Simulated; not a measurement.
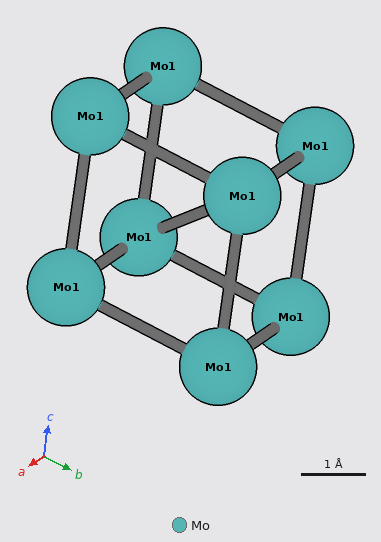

*The structure as given in the input (ball-and-stick view of the cell of the calculation, seen slightly off an axis; atoms are numbered from 1 in the order of the input).*

# Geometry relaxation of Mo

The run: geometry relaxation of Mo (1 atom in the cell). Method and program: DFT, PBEsol, plane waves, PAW, no spin polarisation.

The structure was built on a prototype by a generator; it need not be a known phase. Figures and captions count atoms from 1; the log counts them from 0 in places.

## Input file
```yaml
crystal:
  lattice:
    - [-1.5733879534, 1.5733879534, 1.5733879534]
    - [1.5733879534, -1.5733879534, 1.5733879534]
    - [1.5733879534, 1.5733879534, -1.5733879534]
  atoms:
    - { symbol: Mo, position: [0.0, 0.0, 0.0] }
kpoints:
  mp_grid: { grid: [17, 17, 17] }
scf:
  occupations: { method: fermi_dirac, width: 0.08 }
hamiltonian:
  xc: pbesol
  pseudopotentials: { kind: paw }
output:
  forces: true
  stress: true
relax:
  f_tol: 0.005
  max_steps: 40
  cell: {}
basis:
  xc_grid: 2
```

Run on 1 thread of Intel Xeon (Sapphire Rapids), 64 GiB of memory available, shared host.

Run as:
```bash
dft run input.yaml --threads 1 --pin off --max-ram 2048MiB --backend cpu --events-out ev --progress --plain --runs-dir out
```

## What the program printed
```
Engine: dft, x86_64-unknown-linux-gnu
Pseudopotentials: kind: paw
Pseudopotential: Mo, paw, valence charge 14, recommended cutoff 420 eV (normal), Mo.paw
Functional definition: PBEsol
  exchange = pbesol_x
  correlation = pbesol_c
Crystal: 1 atoms, lattice volume = 15.580 Å³
Basis set: ecut = 420 eV, 321 PW (Γ), exchange–correlation on 40×40×40 points (8 copies of the dense FFT grid, shifted against one another)
Bands: 11, of which v1, the nominal top of the filled ones, is band 7 counted from 1 (6 counted from 0)
Symmetry: 48 space group operations
Space group: Im-3m (ITA 229), of the structure as read, at distance tolerance 2.5e-5 Å
k-points: 165 of 4913
Non-local potential: Mo, projectors of the file, l = 0: 3, l = 1: 2, l = 2: 2, l = 3: 1
PAW form: soft (Blöchl's): semilocal exchange-correlation on the pseudo side does not see the compensation charge
PAW frozen core: Mo, regenerated for the run's functional, and the local potential with it (the file was generated under x = pbe(κ = 0.804, μ = 0.2195149727645171), c = pbe(β = 0.06672455060314922))
PAW one-centre angular grid: Mo, 590 points (default); XC on 64 Gauss nodes
Initial density: superposition of atomic densities (neutral atoms: chi_scale 0, normalization atom), corrected by the library's trained network
Initial wavefunctions: pseudopotential atomic-orbital guess
Functional: x = pbesol(κ = 0.804, μ = 0.12345679012345678), c = pbesol(β = 0.046)
SCF iter   1: F=—  HF=-4897.475756 eV  |F-HF|=—  |Δ(HF+E_count)|=         —  Δρ=6.38e-3  dr2=4.56e-3  ethr=1.77e-3  ⟨swp⟩=5.0  Hψ=10609  notcnv=0
preconditioner: auto → none  [metal: Δε(μ)=0.064 eV  Ē_g=8.378 eV  σ=0.080 eV  W_gap=0.20  n_scr=0 (ndim 8)  ℏωp=23.0 eV  f_vac=0.000  D(μ)=0.51/eV (n_scr^D=0)]
SCF iter   2: F=—  HF=-4897.474188 eV  |F-HF|=—  |Δ(HF+E_count)|=   1.57e-3  Δρ=2.34e-3  dr2=2.40e-4  ethr=3.26e-5  ⟨swp⟩=2.3  Hψ=3880  notcnv=0
SCF iter   3: F=—  HF=-4897.474161 eV  |F-HF|=—  |Δ(HF+E_count)|=   2.67e-5  Δρ=9.41e-4  dr2=3.74e-5  ethr=1.71e-6  ⟨swp⟩=1.0  Hψ=1839  notcnv=0
SCF iter   4: F=—  HF=-4897.474160 eV  |F-HF|=—  |Δ(HF+E_count)|=   5.01e-7  Δρ=4.52e-5  dr2=1.08e-7  ethr=2.67e-7  ⟨swp⟩=1.4  Hψ=2276  notcnv=0
iter 5 did not close the SCF: its close was put off for the readings that it lacked (scf_convergence_deferred on its scf_iter line)
SCF iter   5: F=-4897.474160 eV  HF=-4897.474160 eV  |F-HF|=2.10e-9  |Δ(HF+E_count)|=   6.94e-8  Δρ=6.59e-6  dr2=3.84e-9  ethr=7.72e-10  ⟨swp⟩=2.3  Hψ=2666  notcnv=0
SCF iter   6: F=-4897.474160 eV  HF=-4897.474160 eV  |F-HF|=1.36e-11  |Δ(HF+E_count)|=  8.51e-10  Δρ=1.09e-6  dr2=7.05e-11  ethr=2.75e-11  ⟨swp⟩=2.0  Hψ=5488  notcnv=0
SCF 1 converged in 6 iterations: F = -4897.474160 eV  dr2 = 7.05e-11
  greatest PAW one-centre occupation: 0.999 electrons in one spin orbital (limit 2), on the Mo atom at site 0 (counted from 0), in its partial waves of l = 0
relax step   1: F+E_penalty+E_count = -4897.47416047 eV  Δ(F+E_penalty+E_count) = +0.000e0 eV  max|allowed force component| = 0.000e0 eV/Å  Δτ_max = 0.0000 Å  P = -4.301 GPa  Ω = 15.580 Å³  (6 SCF iters, dr2 threshold 1.00e-7 eV, accepted)
Crystal: 1 atoms, lattice volume = 14.856 Å³
Initial density: handed on by an earlier stage of this run
Initial wavefunctions: those handed on with the density
iter 1 solved again at ethr=2.77e-6 eV; its pass at ethr=3.10e-3 eV (dr2=3.88e-4 eV) is discarded
SCF iter   1: F=—  HF=-4897.463654 eV  |F-HF|=—  |Δ(HF+E_count)|=         —  Δρ=2.81e-3  dr2=3.81e-4  ethr=2.77e-6  ⟨swp⟩=1.8  Hψ=13313  notcnv=0
preconditioner: auto → none  [metal: Δε(μ)=0.072 eV  Ē_g=8.773 eV  σ=0.080 eV  W_gap=0.22  n_scr=0 (ndim 8)  ℏωp=23.6 eV  f_vac=0.000  D(μ)=0.52/eV (n_scr^D=0)]
SCF iter   2: F=—  HF=-4897.463813 eV  |F-HF|=—  |Δ(HF+E_count)|=   1.59e-4  Δρ=1.37e-3  dr2=8.57e-5  ethr=2.72e-6  ⟨swp⟩=1.0  Hψ=1815  notcnv=0
SCF iter   3: F=—  HF=-4897.463873 eV  |F-HF|=—  |Δ(HF+E_count)|=   6.06e-5  Δρ=4.87e-5  dr2=1.09e-7  ethr=6.12e-7  ⟨swp⟩=1.0  Hψ=1815  notcnv=0
SCF iter   4: F=-4897.463874 eV  HF=-4897.463874 eV  |F-HF|=7.38e-9  |Δ(HF+E_count)|=   3.46e-7  Δρ=1.69e-5  dr2=1.86e-8  ethr=7.14e-10  ⟨swp⟩=4.0  Hψ=5841  notcnv=0
SCF 2 converged in 4 iterations: F = -4897.463874 eV  dr2 = 1.86e-8
relax step   2: F+E_penalty+E_count = -4897.46387365 eV  Δ(F+E_penalty+E_count) = +1.029e-2 eV  max|allowed force component| = 0.000e0 eV/Å  Δτ_max = 0.0000 Å  P = +9.468 GPa  Ω = 14.856 Å³  energy of the carried Pulay correction = +1.262e-4 eV  (4 SCF iters, dr2 threshold 1.00e-7 eV, rejected (line search))
Crystal: 1 atoms, lattice volume = 15.346 Å³
iter 1 solved again at ethr=1.33e-6 eV; its pass at ethr=3.10e-3 eV (dr2=1.86e-4 eV) is discarded
SCF iter   1: F=—  HF=-4897.477427 eV  |F-HF|=—  |Δ(HF+E_count)|=         —  Δρ=1.91e-3  dr2=1.84e-4  ethr=1.33e-6  ⟨swp⟩=1.6  Hψ=13502  notcnv=0
preconditioner: auto → none  [metal: Δε(μ)=0.056 eV  Ē_g=8.491 eV  σ=0.080 eV  W_gap=0.17  n_scr=0 (ndim 8)  ℏωp=23.2 eV  f_vac=0.000  D(μ)=0.52/eV (n_scr^D=0)]
SCF iter   2: F=—  HF=-4897.477504 eV  |F-HF|=—  |Δ(HF+E_count)|=   7.75e-5  Δρ=9.26e-4  dr2=4.15e-5  ethr=1.31e-6  ⟨swp⟩=1.0  Hψ=1815  notcnv=0
SCF iter   3: F=—  HF=-4897.477533 eV  |F-HF|=—  |Δ(HF+E_count)|=   2.89e-5  Δρ=3.25e-5  dr2=3.42e-8  ethr=2.96e-7  ⟨swp⟩=1.0  Hψ=1815  notcnv=0
SCF iter   4: F=—  HF=-4897.477534 eV  |F-HF|=—  |Δ(HF+E_count)|=   1.10e-6  Δρ=6.19e-6  dr2=1.86e-9  ethr=2.44e-10  ⟨swp⟩=2.0  Hψ=2973  notcnv=0
SCF iter   5: F=—  HF=-4897.477534 eV  |F-HF|=—  |Δ(HF+E_count)|=  2.62e-10  Δρ=2.70e-6  dr2=1.03e-9  ethr=1.33e-11  ⟨swp⟩=2.0  Hψ=3013  notcnv=0
SCF iter   6: F=-4897.477534 eV  HF=-4897.477534 eV  |F-HF|=9.09e-13  |Δ(HF+E_count)|=  4.31e-10  Δρ=3.47e-7  dr2=8.50e-12  ethr=1.00e-12  ⟨swp⟩=4.0  Hψ=8535  notcnv=0
SCF 3 converged in 6 iterations: F = -4897.477534 eV  dr2 = 8.50e-12
relax step   3: F+E_penalty+E_count = -4897.47753418 eV  Δ(F+E_penalty+E_count) = -3.374e-3 eV  max|allowed force component| = 0.000e0 eV/Å  Δτ_max = 0.0000 Å  P = -0.219 GPa  Ω = 15.346 Å³  energy of the carried Pulay correction = +4.006e-5 eV  (6 SCF iters, accepted)
Crystal: 1 atoms, lattice volume = 15.334 Å³
iter 1 solved again at ethr=1.12e-9 eV; its pass at ethr=3.10e-3 eV (dr2=1.57e-7 eV) is discarded
SCF iter   1: F=—  HF=-4897.477544 eV  |F-HF|=—  |Δ(HF+E_count)|=         —  Δρ=4.71e-5  dr2=1.16e-7  ethr=1.12e-9  ⟨swp⟩=2.1  Hψ=12575  notcnv=0
preconditioner: auto → none  [metal: Δε(μ)=0.056 eV  Ē_g=8.498 eV  σ=0.080 eV  W_gap=0.17  n_scr=0 (ndim 8)  ℏωp=23.2 eV  f_vac=0.000  D(μ)=0.52/eV (n_scr^D=0)]
SCF iter   2: F=-4897.477545 eV  HF=-4897.477545 eV  |F-HF|=1.62e-8  |Δ(HF+E_count)|=   2.92e-8  Δρ=2.34e-5  dr2=2.64e-8  ethr=7.14e-10  ⟨swp⟩=2.0  Hψ=5460  notcnv=0
SCF 4 converged in 2 iterations: F = -4897.477545 eV  dr2 = 2.64e-8
relax step   4: F+E_penalty+E_count = -4897.47754452 eV  Δ(F+E_penalty+E_count) = -1.034e-5 eV  max|allowed force component| = 0.000e0 eV/Å  Δτ_max = 0.0000 Å  P = +0.006 GPa  Ω = 15.334 Å³  energy of the carried Pulay correction = +4.219e-5 eV  (2 SCF iters, dr2 threshold 1.00e-7 eV, accepted)
Initial wavefunctions: pseudopotential atomic-orbital guess (no wavefunctions were taken with the density)
iter 1 solved again at ethr=2.43e-8 eV; its pass at ethr=3.10e-3 eV (dr2=3.40e-6 eV) is discarded
SCF iter   1: F=—  HF=-4897.477501 eV  |F-HF|=—  |Δ(HF+E_count)|=         —  Δρ=2.96e-5  dr2=4.12e-8  ethr=2.43e-8  ⟨swp⟩=3.1  Hψ=16025  notcnv=0
SCF iter   2: F=—  HF=-4897.477501 eV  |F-HF|=—  |Δ(HF+E_count)|=   5.25e-7  Δρ=1.32e-5  dr2=7.98e-9  ethr=2.94e-10  ⟨swp⟩=1.3  Hψ=2022  notcnv=0
SCF iter   3: F=—  HF=-4897.477501 eV  |F-HF|=—  |Δ(HF+E_count)|=   2.04e-9  Δρ=1.01e-6  dr2=9.72e-11  ethr=5.70e-11  ⟨swp⟩=2.0  Hψ=2930  notcnv=0
SCF iter   4: F=-4897.477501 eV  HF=-4897.477501 eV  |F-HF|=7.28e-12  |Δ(HF+E_count)|=  1.82e-12  Δρ=3.89e-7  dr2=4.84e-12  ethr=1.00e-12  ⟨swp⟩=5.1  Hψ=6693  notcnv=0
SCF 5 converged in 4 iterations: F = -4897.477501 eV  dr2 = 4.84e-12
relax step   5: F+E_penalty+E_count = -4897.47750097 eV  Δ(F+E_penalty+E_count) = +4.355e-5 eV  max|allowed force component| = 0.000e0 eV/Å  Δτ_max = 0.0000 Å  P = +0.007 GPa  Ω = 15.334 Å³  stress off target by 7.47e-3 GPa  SCF on the basis re-selected at this cell (its energy is not comparable with the rows above)  (4 SCF iters)
```

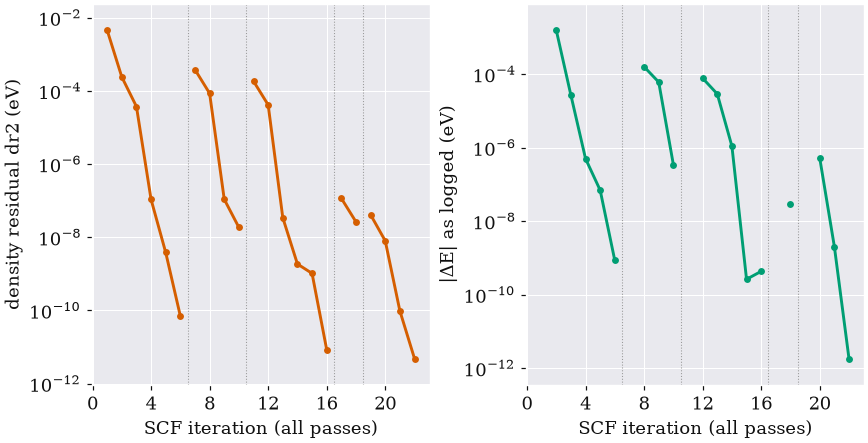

*Convergence of the self-consistent field: density residual dr2 and size of the energy change against the SCF iteration. The dotted lines part the SCF passes of the relaxation: geometry steps, rejected trials and re-solves on a re-selected basis.*

The 5 passes take 2 to 6 iterations each, 22 in all.

```
basis re-selected at this cell: Δ(F+E_penalty+E_count) = +4.355e-5 eV, ΔP = +0.001 GPa vs the last step (what re-selecting the basis moved, of the pressure what is left beyond the Pulay correction that the steps carried, after the strain that the cell walked since its last selection, with what the two solves' SCF thresholds leave and, on support functions, any second-order correction that the steps lacked; it is no measure of the basis error at this ecutwfc). This SCF's stress stands 7.47e-3 GPa from its target on what of the cell is left free (relax.cell.stress_tol is 5.00e-2 GPa) and its largest allowed force component is 0.00e0 eV/Å (relax.f_tol is 5.00e-3 eV/Å): within both
SCF converged after 4 iterations
Free energy (F): -4897.477501 eV
Harris-Foulkes:  -4897.477501 eV  (|F-HF|=7.28e-12)
Internal energy: -4897.465742 eV  (E = F + TS)
E sigma→0 (E₀):  -4897.471621 eV
Entropy (-TS):   -0.011759 eV (-11.759 meV/atom)
Fermi energy:    21.475057 eV
--- Per-component energies (eV) ---
  E_band       = -49.984804
  E_kinetic    = 441.579387
  E_local      = -771.082676  (includes V_loc(G=0)·N_el)
  E_nonlocal   = 144.533247
  E_hartree    = 254.515267
  E_xc         = -182.709202
  E_vxc        = -228.876163  (∫ρ·V_xc dr)
  E_paw        = -3143.826772  (= ΣΔE_a)
  E_vpaw       = -145.169190  (= ΣTr[D̂ρ^β])
  E_aug_tail   = 0.000041  (compensation charges beyond the density's cutoff)
  E_ewald      = -1640.684334
  E_core_change = 0.209299  (= ΣΔE_core)
  E_smearing   = -0.011759  (= −TS)
  E_closure    = 0.000000  (closes the sum)
  Σ components = -4897.477501   (vs F -4897.477501, Δ=0.00e0)
--- Forces (eV/Å), atoms counted from 1 ---
  atom   1  Mo     0.00000000     0.00000000     0.00000000
  max |Σ_I F_I| component: 8.01e-32 eV/Å
--- Stress (GPa, compression-positive) ---
        0.007469       0.000000       0.000000
       -0.000000       0.007469       0.000000
        0.000000       0.000000       0.007469
  P = ⅓ Tr σ = 0.0075 GPa (0.075 kbar)
--- Relaxed structure (4 steps of the walk, 3 accepted, 1 SCFs on fresh bases) ---
  F+E_penalty+E_count = -4897.47750097 eV   max|allowed force component| = 0.000e0 eV/Å   (the final SCF, on the basis selected at the relaxed cell)
  cell:  # Å, volume = 15.3341 Å³
    - [-1.5650663871182071, 1.5650663871182071, 1.5650663871182071]
    - [1.5650663871182071, -1.5650663871182071, 1.5650663871182071]
    - [1.5650663871182071, 1.5650663871182071, -1.5650663871182071]
  atoms:
    - { symbol: Mo, position: [0.0, 0.0, 0.0] }
```

## Trajectory as extended XYZ (Å, eV, eV/Å), 5 frames, from step=1 to step=5
```
1
Lattice="-1.5734 1.5734 1.5734 1.5734 -1.5734 1.5734 1.5734 1.5734 -1.5734" Properties=species:S:1:pos:R:3:forces:R:3 step=1 energy=-4897.47416 pressure_GPa=-4.30
Mo    0.0000    0.0000    0.0000    0.0000   0.0000   0.0000
1
Lattice="-1.5486 1.5486 1.5486 1.5486 -1.5486 1.5486 1.5486 1.5486 -1.5486" Properties=species:S:1:pos:R:3:forces:R:3 step=2 energy=-4897.46387 pressure_GPa=9.47 accepted=F
Mo    0.0000    0.0000    0.0000    0.0000   0.0000   0.0000
1
Lattice="-1.5655 1.5655 1.5655 1.5655 -1.5655 1.5655 1.5655 1.5655 -1.5655" Properties=species:S:1:pos:R:3:forces:R:3 step=3 energy=-4897.47753 pressure_GPa=-0.22
Mo    0.0000    0.0000    0.0000    0.0000   0.0000   0.0000
1
Lattice="-1.5651 1.5651 1.5651 1.5651 -1.5651 1.5651 1.5651 1.5651 -1.5651" Properties=species:S:1:pos:R:3:forces:R:3 step=4 energy=-4897.47754 pressure_GPa=0.01
Mo    0.0000    0.0000    0.0000    0.0000   0.0000   0.0000
1
Lattice="-1.5651 1.5651 1.5651 1.5651 -1.5651 1.5651 1.5651 1.5651 -1.5651" Properties=species:S:1:pos:R:3:forces:R:3 step=5 energy=-4897.47750 pressure_GPa=0.01
Mo    0.0000    0.0000    0.0000    0.0000   0.0000   0.0000
```

## Key numbers

| quantity | value |
| --- | --- |
| outcome | converged |
| space group (tolerance 0.01 Å) | Im-3m (229) |
| electrons treated | 14 |
| free energy | −4897.4775 eV |
| Fermi energy | 21.475 eV |
| pressure | 0.01 GPa |
| final volume | 15.33 Å³ |
| largest force (length of the vector) at the end | under 0.001 eV/Å |
| final cell | a = 2.711 Å, b = 2.711 Å, c = 2.711 Å, α = 109.47°, β = 109.47°, γ = 109.47° |
| wall time | 4.5 s |
| peak memory | 0.37 GiB |

## Remarks

Settings chosen away from the usual ones: basis.xc_grid = 2.
